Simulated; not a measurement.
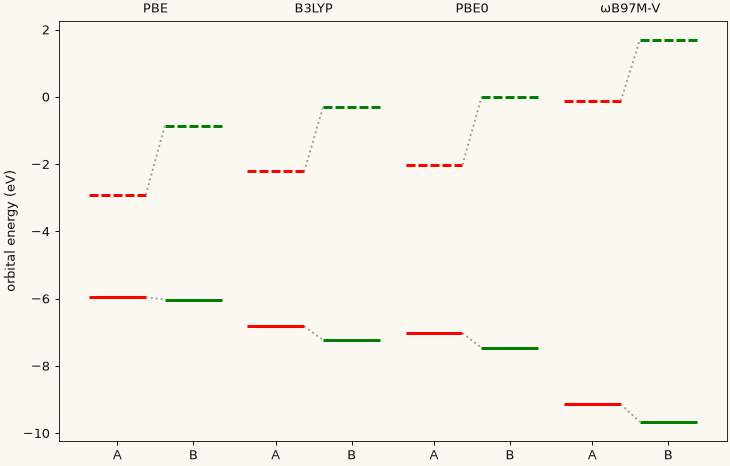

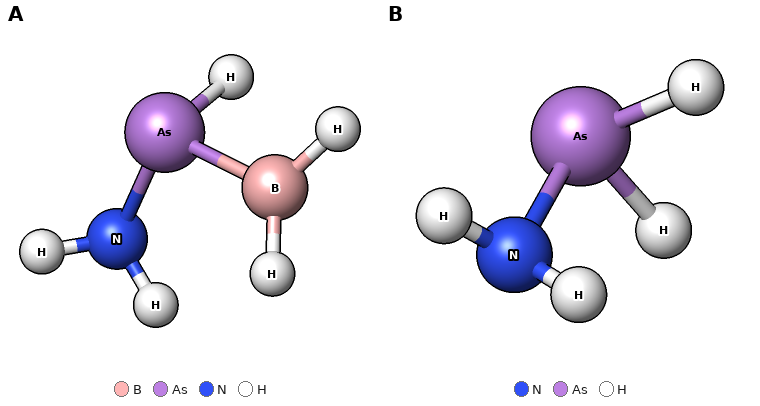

One change: A, BAsNH₅ (SMILES B[AsH]N), becomes B, AsNH₄ (SMILES N[AsH2]). BH₂ on As is replaced by H. HOMO (solid) and LUMO (dashed) computed in def2-TZVPP at PBE0-D4/def2-TZVP geometries, both minima by their frequencies, gas phase. Empty levels above zero depend strongly on the basis.

Q: What does the change do to HOMO and LUMO?

A: PBE: the HOMO falls by 0.08 eV, the LUMO rises by 2.05 eV, and the separation goes from 3.04 to 5.18 eV. B3LYP: the HOMO falls by 0.41 eV, the LUMO rises by 1.92 eV, and the separation goes from 4.61 to 6.94 eV. PBE0: the HOMO falls by 0.44 eV, the LUMO rises by 2.01 eV, and the separation goes from 5.01 to 7.46 eV. ωB97M-V: the HOMO falls by 0.53 eV, the LUMO rises by 1.81 eV, and the separation goes from 9.02 to 11.36 eV.

Q: Do the functionals agree on the effect?

A: They agree on the direction for both levels; the HOMO shift lies between −0.53 and −0.08 eV and the LUMO shift between 1.81 and 2.05 eV, while the separations themselves differ by up to 6.2 eV between functionals.
